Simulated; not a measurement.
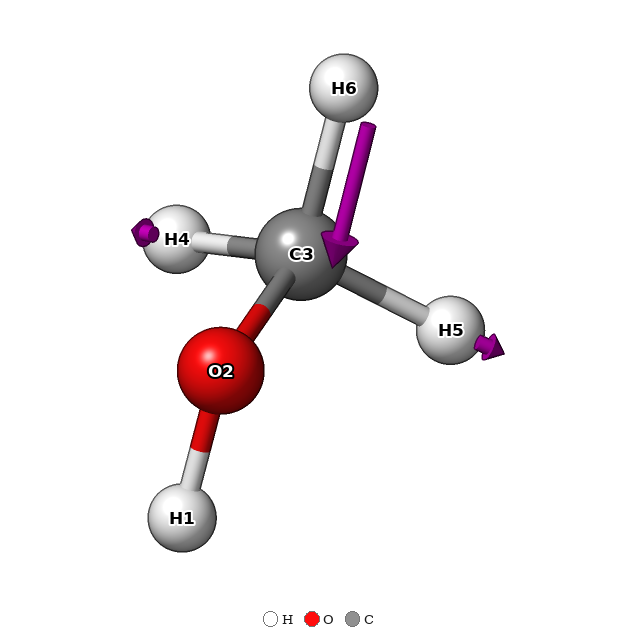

The arrows show one normal mode. Harmonic vibrations computed with RKS PBE0-D4/def2-TZVP at a stationary point of the same level.

**Describe the motion.**

Mostly C–H stretching.

**Estimate its harmonic wavenumber.**

3131 cm⁻¹; it is mode 11 of 12 counted from the lowest.

Time and hardware: the PBE0-D4/def2-TZVP vibrational analysis behind this (6 atoms in its input) took 10 s of wall time on 4 threads of AMD EPYC 7R13. The host was shared, so the time is rough. The program was a development build.
